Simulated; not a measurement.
**NbRu (Pm-3m): a soft mode frozen in**

Wanted: the energy along a soft mode of NbRu (Pm-3m) and the structure at the end.

Program: an electronic-structure code. Level of theory: DFT PBEsol, scalar-relativistic, plane waves, PAW; PAW set soft_1. Results are calculated unless marked as measured.

## 1. The starting structure

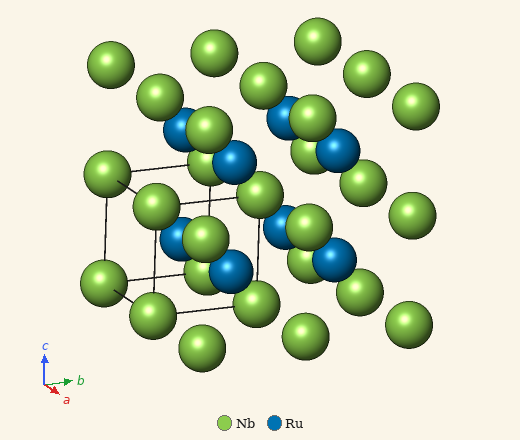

The starting structure, seen slightly off an axis (niobium green, ruthenium blue). 2×2×2 cells are drawn. Some periodic images of atoms are drawn too.

## 2. Response at finite wavevector

The cell comes from relaxations at this level that are not shown. Stability and thermal properties need the whole zone. Linear response on a 4×4×4 q mesh gives force constants as far as a supercell of that size would.

input.yaml reads:

```yaml
crystal:
  lattice:
    - [3.1391803495, 0.0, 0.0]
    - [0.0, 3.1391803495, 0.0]
    - [0.0, 0.0, 3.1391803495]
  atoms:
    - { symbol: Nb, position: [0.0, 0.0, 0.0] }
    - { symbol: Ru, position: [0.5, 0.5, 0.5] }
kpoints:
  mp_grid: { grid: [16, 16, 16] }
hamiltonian:
  xc: pbesol
  pseudopotentials: { kind: paw, paw: { folder: soft_1 }, xc_functional: pbe }
scf:
  occupations: { method: methfessel_paxton, width: 0.2 }
output:
  eigenvalues: true
phonons:
  method: dfpt
  qmesh: [4, 4, 4]
  temperatures: { t_max: 1000, t_step: 50 }
  qpath:
    path:
      - [[0.0, 0.0, 0.0], [0.0, 0.5, 0.0], [0.5, 0.5, 0.0], [0.0, 0.0, 0.0], [0.5, 0.5, 0.5], [0.0, 0.5, 0.0]]
      - [[0.5, 0.5, 0.5], [0.5, 0.5, 0.0]]
    npoints: 10
```

Started as:

```bash
$ dft run input.yaml --threads 4 --pin off --max-ram 10240MiB --backend cpu --events-out ev --progress --plain --runs-dir out
```

Numbers of over 12 decimals in the logs are rounded to 6 here.

Output:

```text
Engine: dft, x86_64-unknown-linux-gnu
Pseudopotentials: kind: paw
Pseudopotential: Nb, paw, valence charge 13, recommended cutoff 420 eV (normal), soft_1/Nb.paw
Pseudopotential: Ru, paw, valence charge 16, recommended cutoff 420 eV (normal), soft_1/Ru.paw
Functional definition: PBEsol
  exchange = pbesol_x
  correlation = pbesol_c
Crystal: 2 atoms, lattice volume = 30.935 Å³
Basis set: ecut = 420 eV, 619 PW (Γ), exchange–correlation on 48×48×48 points (8 copies of the dense FFT grid, shifted against one another)
Bands: 19, of which v1, the nominal top of the filled ones, is band 15 counted from 1 (14 counted from 0)
Symmetry: 48 space group operations
k-points: 165 of 4096
Non-local potential: Nb, projectors of the file, l = 0: 3, l = 1: 2, l = 2: 2, l = 3: 1
Non-local potential: Ru, projectors of the file, l = 0: 3, l = 1: 2, l = 2: 2, l = 3: 1
PAW form: soft (Blöchl's): semilocal exchange-correlation on the pseudo side does not see the compensation charge
PAW frozen core: Nb, regenerated for the run's functional, and the local potential with it (the file was generated under x = pbe(κ = 0.804, μ = 0.219515), c = pbe(β = 0.066725))
PAW frozen core: Ru, regenerated for the run's functional, and the local potential with it (the file was generated under x = pbe(κ = 0.804, μ = 0.219515), c = pbe(β = 0.066725))
PAW one-centre angular grid: Nb, 590 points (default); XC on 64 Gauss nodes
PAW one-centre angular grid: Ru, 590 points (default); XC on 64 Gauss nodes
Initial density: superposition of atomic densities (chi_scale 0.1, normalization cell, long waves kept (reshape's long-wave potential 0.00 eV rms))
Initial wavefunctions: pseudopotential atomic-orbital guess
Functional: x = pbesol(κ = 0.804, μ = 0.123457), c = pbesol(β = 0.046)
SCF iter   1: F=—  HF=-10314.640048 eV  |F-HF|=—  |Δ(HF+E_count)|=         —  Δρ=1.81e-1  dr2=1.33e1  ethr=3.10e-3  ⟨swp⟩=4.8  Hψ=12249  notcnv=0
preconditioner: auto → none  [metal: Δε(μ)=0.008 eV  Ē_g=5.475 eV  σ=0.200 eV  W_gap=0.03  n_scr=6 (ndim 8)  ℏωp=24.1 eV  f_vac=0.000  D(μ)=1.81/eV (n_scr^D=18)  sad-step TF]
SCF iter   2: F=—  HF=-10313.101036 eV  |F-HF|=—  |Δ(HF+E_count)|=    1.54e0  S|Δr|=    0.00e0  Δρ=1.11e-1  dr2=5.55e0  ethr=3.10e-3  ⟨swp⟩=2.3  Hψ=6776  notcnv=0  defer=2
SCF iter   3: F=—  HF=-10312.325811 eV  |F-HF|=—  |Δ(HF+E_count)|=   7.75e-1  S|Δr|=    0.00e0  Δρ=1.47e-2  dr2=3.88e-2  ethr=3.10e-3  ⟨swp⟩=2.1  Hψ=5226  notcnv=0  defer=2
SCF iter   4: F=—  HF=-10312.320247 eV  |F-HF|=—  |Δ(HF+E_count)|=   5.56e-3  S|Δr|=    0.00e0  Δρ=2.76e-3  dr2=8.83e-4  ethr=1.34e-4  ⟨swp⟩=1.2  Hψ=4825  notcnv=0
SCF iter   5: F=—  HF=-10312.320384 eV  |F-HF|=—  |Δ(HF+E_count)|=   1.38e-4  S|Δr|=    0.00e0  Δρ=7.85e-4  dr2=2.74e-4  ethr=3.05e-6  ⟨swp⟩=2.0  Hψ=5226  notcnv=0
SCF iter   6: F=—  HF=-10312.320361 eV  |F-HF|=—  |Δ(HF+E_count)|=   2.38e-5  S|Δr|=    0.00e0  Δρ=9.28e-5  dr2=3.36e-6  ethr=9.45e-7  ⟨swp⟩=1.0  Hψ=3138  notcnv=0
SCF iter   7: F=—  HF=-10312.320362 eV  |F-HF|=—  |Δ(HF+E_count)|=   9.39e-7  S|Δr|=    0.00e0  Δρ=1.72e-5  dr2=1.26e-7  ethr=1.16e-8  ⟨swp⟩=1.1  Hψ=3213  notcnv=0
SCF iter   8: F=—  HF=-10312.320360 eV  |F-HF|=—  |Δ(HF+E_count)|=   1.48e-6  S|Δr|=    0.00e0  Δρ=1.54e-6  dr2=8.92e-10  ethr=4.34e-10  ⟨swp⟩=1.9  Hψ=4144  notcnv=0
SCF iter   9: F=-10312.320360 eV  HF=-10312.320360 eV  |F-HF|=3.64e-12  |Δ(HF+E_count)|=  6.55e-11  S|Δr|=    0.00e0  Δρ=1.59e-7  dr2=1.17e-12  ethr=1.00e-12  ⟨swp⟩=4.2  Hψ=15263  notcnv=0
the search or the solves at the SCF's close seem to have found levels that the self-consistency loop had missed (the run counts 1). By its estimate they hold under 1e-12 electrons; where the run keeps them, the occupations were computed again with them
SCF 1 converged in 9 iterations: F = -10312.320360 eV  dr2 = 1.17e-12
  greatest PAW one-centre occupation: 1.000 electrons in one spin orbital (limit 2), on the Ru atom at site 1 (counted from 0), in its partial waves of l = 0
phonons: the bands overlap, so this run is a metal and interpolates without the dipole-dipole term. If the crystal is really an insulator or semiconductor, its LO-TO splitting is missing
NSCF: frozen V_eff on 165 k-points
NSCF: frozen V_eff on 405 k-points
DFPT response loops at q = (0, 0, 0) (fractional): preconditioner auto → Kerker (q_TF=auto, 2.699 Å⁻¹) (partly filled bands, converged f_vac=0.000); β = 1.00, the filter's whole step (`scf.mixing.beta` (0.50) is not read by the response loops under this deck's `scf.mixing.preconditioner`; to damp them name `kerker` or `kerker_dos`, under which they read `scf.mixing.beta`, and type it under 1.00, their step now; both keys bind the ground state too); Broyden in place of MSR1
NSCF: frozen V_eff on 2592 k-points
DFPT response loops at q = (0, 0, 0.25) (fractional): mixed as the last ones told, above
NSCF: frozen V_eff on 1458 k-points
DFPT response loops at q = (0, 0, -0.5) (fractional): mixed as the last ones told, above
NSCF: frozen V_eff on 4608 k-points
DFPT response loops at q = (0, 0.25, 0.25) (fractional): mixed as the last ones told, above
NSCF: frozen V_eff on 2592 k-points
DFPT response loops at q = (0, 0.25, -0.5) (fractional): mixed as the last ones told, above
NSCF: frozen V_eff on 1458 k-points
DFPT response loops at q = (0, -0.5, -0.5) (fractional): mixed as the last ones told, above
NSCF: frozen V_eff on 4352 k-points
DFPT response loops at q = (0.25, 0.25, 0.25) (fractional): mixed as the last ones told, above
NSCF: frozen V_eff on 4608 k-points
DFPT response loops at q = (0.25, 0.25, -0.5) (fractional): mixed as the last ones told, above
NSCF: frozen V_eff on 2592 k-points
DFPT response loops at q = (0.25, -0.5, -0.5) (fractional): mixed as the last ones told, above
NSCF: frozen V_eff on 810 k-points
DFPT response loops at q = (-0.5, -0.5, -0.5) (fractional): mixed as the last ones told, above
SCF converged after 9 iterations
Stability not checked: this state was not tested for a lower state beside it, because cold or Methfessel-Paxton smearing, or corrected tetrahedra, fill the levels in a way that the test cannot read (fill_not_monotonic; see scf.lower_state_search)
Free energy (F): -10312.320360 eV
Harris-Foulkes:  -10312.320360 eV  (|F-HF|=3.64e-12)
Internal energy: -10312.316716 eV  (E = F + TS)
E sigma→0 (E₀):  -10312.319449 eV
Entropy (-TS):   -0.003644 eV (-1.822 meV/atom)
Fermi energy:    21.345803 eV
--- Per-component energies (eV) ---
  E_band       = -130.035074
  E_kinetic    = 834.476490
  E_local      = -1998.967314  (includes V_loc(G=0)·N_el)
  E_nonlocal   = 511.301902
  E_hartree    = 672.443564
  E_xc         = -334.466853
  E_vxc        = -415.556045  (∫ρ·V_xc dr)
  E_paw        = -6466.747792  (= ΣΔE_a)
  E_vpaw       = -406.177915  (= ΣTr[D̂ρ^β])
  E_aug_tail   = 0.000657  (compensation charges beyond the density's cutoff)
  E_ewald      = -3530.799376
  E_core_change = 0.442006  (= ΣΔE_core)
  E_smearing   = -0.003644  (= −TS)
  E_closure    = 0.000000  (closes the sum)
  Σ components = -10312.320360   (vs F -10312.320360, Δ=0.00e0)
--- Band table (eV; the first three rows and the last of 165) ---
  k-point 0: bands = [... 11 lower, 18.9474, 18.9474, 18.9474, 22.1978, 22.1978, 24.9255, 24.9255, 24.9255]
  k-point 1: bands = [... 11 lower, 18.9409, 18.9409, 18.9768, 22.0967, 22.2349, 24.6730, 24.6730, 24.8647]
  k-point 2: bands = [... 11 lower, 18.9252, 18.9252, 19.0633, 21.8071, 22.3407, 24.0716, 24.0716, 24.6901]
  k-point 164: bands = [... 11 lower, 18.3306, 18.3306, 18.3306, 21.1608, 21.1608, 24.8791, 24.8791, 28.5792]
--- Phonons (Γ-DFPT): 2 representative perturbations + reference (Σ response iterations 6) ---
  ASR residual: 9.677e-5 → 0.000e0 eV/Å²; symmetrization residual: 9.814e-6 eV/Å²
  ASR residual per site (eV/Å²): 1.16e-5 9.68e-5
  Γ frequencies (cm⁻¹): 0.00 0.00 0.00 128.84 128.84 128.84
--- Phonons (arbitrary-q DFPT): 10 irreducible q on the 4×4×4 mesh ---
  q = [0.0000, 0.0000, 0.0000] (star 1, of the zone-centre solve; hermiticity 6.64e-6, symmetrization 2.17e-12): -0.00 -0.00 0.00 128.84 128.84 128.84
  q = [0.0000, 0.0000, 0.2500] (star 6, 4 solved perturbations in 4032 linear systems a pass and spin channel, the states on 1296 of 4096 k-point pairs; hermiticity 3.29e-6, symmetrization 3.50e-13): 56.02 56.02 73.15 136.44 136.44 144.90
  q = [0.0000, 0.0000, -0.5000] (star 3, 4 solved perturbations in 2268 linear systems a pass and spin channel, the states on 729 of 4096 k-point pairs; hermiticity 7.22e-14, symmetrization 6.10e-13): -56.48 -56.48 95.10 132.18 132.18 160.58
  q = [0.0000, 0.2500, 0.2500] (star 12, 4 solved perturbations in 7056 linear systems a pass and spin channel, the states on 2304 of 4096 k-point pairs; hermiticity 2.65e-6, symmetrization 1.35e-13): -120.55 -77.40 57.80 117.57 168.11 187.06
  q = [0.0000, 0.2500, -0.5000] (star 12, 6 solved perturbations on 1296 of 4096 k-point pairs; hermiticity 1.53e-6, symmetrization 2.06e-14): -136.86 -109.17 -36.07 132.38 200.17 211.51
  q = [0.0000, -0.5000, -0.5000] (star 3, 4 solved perturbations in 2268 linear systems a pass and spin channel, the states on 729 of 4096 k-point pairs; hermiticity 2.30e-7, symmetrization 1.74e-13): -128.24 -128.24 -59.61 125.20 216.11 216.11
  q = [0.2500, 0.2500, 0.2500] (star 8, 2 solved perturbations on 2176 of 4096 k-point pairs; hermiticity 1.19e-6, symmetrization 7.05e-13): -164.54 -75.95 -75.95 174.08 174.08 177.83
  q = [0.2500, 0.2500, -0.5000] (star 12, 4 solved perturbations in 7056 linear systems a pass and spin channel, the states on 2304 of 4096 k-point pairs; hermiticity 2.12e-6, symmetrization 1.72e-13): -120.55 -88.60 14.80 159.57 181.00 196.76
  q = [0.2500, -0.5000, -0.5000] (star 6, 4 solved perturbations in 4032 linear systems a pass and spin channel, the states on 1296 of 4096 k-point pairs; hermiticity 3.25e-7, symmetrization 1.69e-13): -59.55 -59.55 20.33 148.79 194.44 194.44
  q = [-0.5000, -0.5000, -0.5000] (star 1, 2 solved perturbations on 405 of 4096 k-point pairs; hermiticity 1.96e-13, symmetrization 1.63e-12): 103.52 103.52 103.52 152.81 152.81 152.81
  sum rule: each row above includes the acoustic sum rule's correction from the zone centre's row sums; it moved no ω² by more than (0.51 cm⁻¹)²
  mesh force constants: q→R imaginary residual 4.59e-18; ASR residual 9.677e-5 → 0.000e0 eV/Å²; symmetrization residual 4.441e-15 eV/Å²
  interpolated dispersion: 62 rows × 6 modes
  density of states and harmonic sums: on the 20×20×20 q-mesh, interpolated from the force constants of a 4×4×4 supercell (no non-analytic term)
  largest difference from the sums on the solved wave vectors: F 5.88e-2 eV, S 8.03e-5 and C_V 2.15e-5 eV/K
  zero-point energy: 0.033180 eV/cell   skipped modes (ω ≤ 0): 639, of them read as no rigid motion or as one in doubt: 636 (2.405e0 modes/cell left out, lowest -164.54 cm⁻¹)   left out of the sums: 4.01e-1 of the cell's modes: C_V's classical limit lies that fraction below 3 k_B per atom; for a crystal, a wire or a layer, F and S can be off by more, and a phonons.interpolated_qmesh denser along its periods is the remedy for the sampling
```

The job ended after 6.1 min (4 threads of AMD EPYC 9R14 (Zen 4), shared host; peak memory 3.3 GiB).

In the SCF lines HF is the Harris–Foulkes energy and dr2 the Hartree energy of the density residual, in eV; the loop may stop once dr2 is under the threshold and the program's other checks hold. Hψ counts applications of the Hamiltonian.

This step gave:

```
volume per atom                                         : 15.47 Å³
gap on the k-mesh                                       : 0 eV
sum-rule residual before enforcement                    : 9.68e-5 eV/Å²
lowest frequency on the path                            : -164.5 cm⁻¹
point group                                             : m-3m
highest frequency on the path or at a solved wavevector : 217.4 cm⁻¹
highest optical mode at the zone centre (no LO-TO term) : 128.8 cm⁻¹
lowest optical zone-centre mode                         : 128.8 cm⁻¹
lowest mode on the q mesh (acoustic modes at Γ apart)   : -164.5 cm⁻¹
```

Frequencies (cm⁻¹) solved at each irreducible wavevector; negative means imaginary. Frequencies by wavevector, by row:

| q in reciprocal lattice units | star | mode 1 | mode 2 | mode 3 | mode 4 | mode 5 | mode 6 |
| --- | --- | --- | --- | --- | --- | --- | --- |
| 0 0 0 | 1 | 0 | 0 | 0 | 128.8 | 128.8 | 128.8 |
| 0 0 0.25 | 6 | 56 | 56 | 73.2 | 136.4 | 136.4 | 144.9 |
| 0 0 -0.5 | 3 | -56.5 | -56.5 | 95.1 | 132.2 | 132.2 | 160.6 |
| 0 0.25 0.25 | 12 | -120.5 | -77.4 | 57.8 | 117.6 | 168.1 | 187.1 |
| 0 0.25 -0.5 | 12 | -136.9 | -109.2 | -36.1 | 132.4 | 200.2 | 211.5 |
| 0 -0.5 -0.5 | 3 | -128.2 | -128.2 | -59.6 | 125.2 | 216.1 | 216.1 |
| 0.25 0.25 0.25 | 8 | -164.5 | -76 | -76 | 174.1 | 174.1 | 177.8 |
| 0.25 0.25 -0.5 | 12 | -120.5 | -88.6 | 14.8 | 159.6 | 181 | 196.8 |
| 0.25 -0.5 -0.5 | 6 | -59.5 | -59.5 | 20.3 | 148.8 | 194.4 | 194.4 |
| -0.5 -0.5 -0.5 | 1 | 103.5 | 103.5 | 103.5 | 152.8 | 152.8 | 152.8 |

Interpolated from a 4×4×4 q mesh. The phonon branches at the labelled points (cm⁻¹):

| point | branch 1 | branch 2 | branch 3 | branch 4 | branch 5 | branch 6 |
| --- | --- | --- | --- | --- | --- | --- |
| Γ | 0 | 0 | 0 | 129 | 129 | 129 |
| X | -56 | -56 | 95 | 132 | 132 | 161 |
| M | -128 | -128 | -60 | 125 | 216 | 216 |
| Γ | 0 | 0 | 0 | 129 | 129 | 129 |
| R | 104 | 104 | 104 | 153 | 153 | 153 |
| X | -56 | -56 | 95 | 132 | 132 | 161 |
| jump to R | 104 | 104 | 104 | 153 | 153 | 153 |
| M | -128 | -128 | -60 | 125 | 216 | 216 |

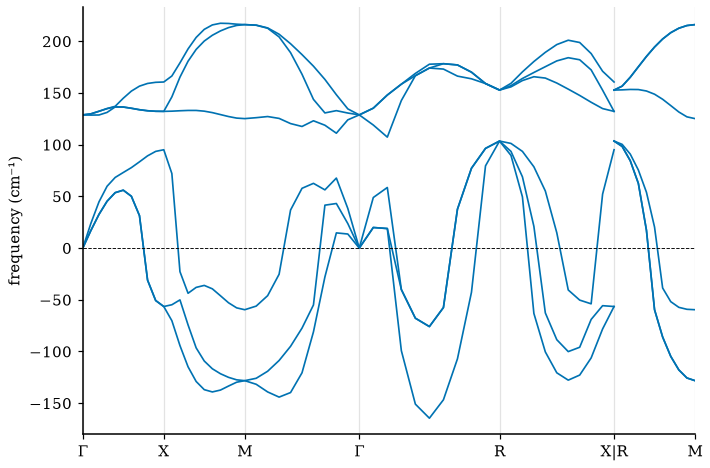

Phonon branches along the path.

Symmetry leaves 10 wavevectors to solve. The lowest mode among them, the acoustic zeros apart, lies at q = (0.25, 0.25, 0.25) and is imaginary, 164.5i cm⁻¹, so the energy falls along it.

## 3. The mode frozen in, largest atomic shift 0 Å

The mode followed lies at q = (0, 0.25, -0.5) with frequency 136.9i cm⁻¹, one of the unstable modes though not the softest. At small amplitude the distorted cell has space group no. 65 by a symmetry search on the positions. The undistorted cell that holds it gives the zero of energy on the same k mesh.

System of this step: NbRu. Symmetry: Pm-3m, No. 221, cubic system. Conventional cell: a = 3.139 Å, b = 3.139 Å, c = 3.139 Å, α = 90.00°, β = 90.00°, γ = 90.00°. Nb has 8 Ru at 2.72 Å nearest. Ru has 8 Nb at 2.72 Å nearest. Farther neighbours are not listed.

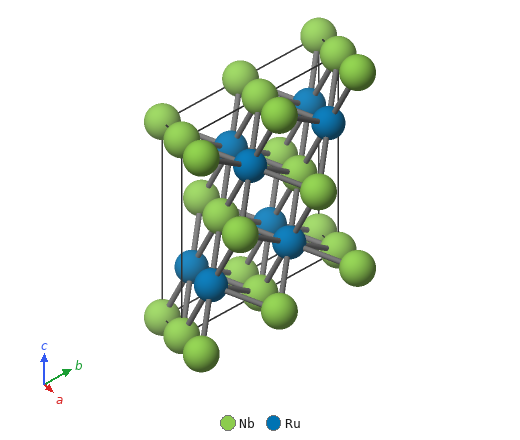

The cell of this step (niobium green, ruthenium blue). 2×1×1 cells are drawn. Some periodic images of atoms are drawn too.

input.yaml, the sections that differ from step 2:

```yaml
crystal:
  lattice:
    - [-3.1391803495, 0.0, 0.0]
    - [0.0, 0.0, -6.278360699]
    - [0.0, -6.278360699, -3.1391803495]
  atoms:
    - { symbol: Nb, position: [0.0, 0.75, 0.5] }
    - { symbol: Nb, position: [0.0, 0.25, 0.5] }
    - { symbol: Nb, position: [0.0, 0.5, 1.0] }
    - { symbol: Nb, position: [0.0, 1.0, 1.0] }
    - { symbol: Ru, position: [0.5, 0.625, 0.25] }
    - { symbol: Ru, position: [0.5, 0.125, 0.25] }
    - { symbol: Ru, position: [0.5, 0.375, 0.75] }
    - { symbol: Ru, position: [0.5, 0.875, 0.75] }
kpoints:
  mp_grid: { grid: [12, 6, 6] }
output:
  forces: true
  stress: true
  eigenvalues: true
# hamiltonian, scf: as in step 2
# phonons: removed
```

Output:

```text
[...]
Crystal: 8 atoms, lattice volume = 123.740 Å³
Basis set: ecut = 420 eV, 2445 PW (Γ), exchange–correlation on 48×90×96 points (8 copies of the dense FFT grid, shifted against one another)
Bands: 70, of which v1, the nominal top of the filled ones, is band 58 counted from 1 (57 counted from 0)
Symmetry: 32 space group operations
[...]
k-points: 91 of 432
[...]
k-point 0: bands = [... 54 lower, 19.7080, 19.7080, 19.9951, 21.0584, 21.0605, 21.2030, 21.2030, 21.2740, ... 8 higher]
  k-point 1: bands = [... 54 lower, 19.4881, 19.8940, 20.4604, 20.7957, 21.1283, 21.2682, 21.2701, 21.2836, ... 8 higher]
  k-point 2: bands = [... 54 lower, 19.6553, 20.0109, 20.5013, 21.0779, 21.3559, 21.5264, 21.6775, 21.8330, ... 8 higher]
  k-point 90: bands = [... 54 lower, 19.9993, 20.1139, 21.2083, 21.2213, 21.2935, 21.5043, 21.5267, 21.5550, ... 8 higher]
[key lines of the parts left out:]
SCF converged after 9 iterations
Free energy (F): -41249.288916 eV
Fermi energy:    21.343113 eV
P = ⅓ Tr σ = -0.0031 GPa (-0.031 kbar)
```

Elapsed: 6.3 s, on 4 threads; peak memory 0.94 GiB; 24 s of CPU time.

This step gave:

* pressure: -0.003139 GPa
* energy from the undistorted cell: 0 meV/atom

The run ends at a pressure of 0.00 GPa.

## 4. The mode frozen in, largest atomic shift 0.14 Å

The atoms are moved along the unstable eigenvector, the largest shift by 0.14 Å, with the cell fixed.

input.yaml, the sections that differ from step 3:

```yaml
crystal:
  lattice:
    - [-3.1391803495, 0.0, 0.0]
    - [0.0, 0.0, -6.278360699]
    - [0.0, -6.278360699, -3.1391803495]
  atoms:
    - { symbol: Nb, position: [0.0, 0.75, 0.5] }
    - { symbol: Nb, position: [0.0, 0.25, 0.5] }
    - { symbol: Nb, position: [0.0, 0.5140611681, 1.0] }
    - { symbol: Nb, position: [0.0, 0.9859388319, 1.0] }
    - { symbol: Ru, position: [0.5, 0.6138505928, 0.2722988144] }
    - { symbol: Ru, position: [0.5, 0.1361494072, 0.2277011856] }
    - { symbol: Ru, position: [0.5, 0.3638505928, 0.7722988144] }
    - { symbol: Ru, position: [0.5, 0.8861494072, 0.7277011856] }
# kpoints, hamiltonian, scf, output: as in step 3
```

Output:

```text
[...]
Crystal: 8 atoms, lattice volume = 123.740 Å³
Basis set: ecut = 420 eV, 2445 PW (Γ), exchange–correlation on 48×90×96 points (8 copies of the dense FFT grid, shifted against one another)
Bands: 70, of which v1, the nominal top of the filled ones, is band 58 counted from 1 (57 counted from 0)
Symmetry: 8 space group operations
[...]
k-points: 91 of 432
[...]
k-point 0: bands = [... 54 lower, 19.8792, 19.9575, 20.1143, 21.0153, 21.0565, 21.1077, 21.1503, 21.3024, ... 8 higher]
  k-point 1: bands = [... 54 lower, 19.5024, 19.8585, 20.5330, 20.8169, 20.9622, 21.2025, 21.2643, 21.4114, ... 8 higher]
  k-point 2: bands = [... 54 lower, 19.8138, 19.9276, 20.4716, 20.9098, 21.1747, 21.5255, 21.6864, 21.7590, ... 8 higher]
  k-point 90: bands = [... 54 lower, 20.0161, 20.1269, 21.0078, 21.0655, 21.1414, 21.2775, 21.5243, 21.6089, ... 8 higher]
[key lines of the parts left out:]
SCF converged after 9 iterations
Free energy (F): -41249.366610 eV
Fermi energy:    21.189914 eV
P = ⅓ Tr σ = 0.5593 GPa (5.593 kbar)
```

The job ended after 7.8 s (4 threads; peak memory 0.94 GiB; 29 s of CPU time).

This step gave:

```yaml
pressure: 0.5593 GPa
energy_from_the_undistorted_cell: -9.952 meV/atom
```

The energy, extrapolated to zero smearing, is -9.95 meV/atom against the undistorted cell.

The run ends at a pressure of 0.56 GPa, with forces up to 0.65 eV/Å.

(Continued in part 2 of 3.)

[Logs are printed without paths, hosts, clocks, repeated set-up lines and the standing remarks that a program may print on its own settings, such as how far it seeks lower states.]

[Hosts, paths, dates, database ids (printed as entryN), source tags and the programs' standing remarks are cut or masked in the printed files.]
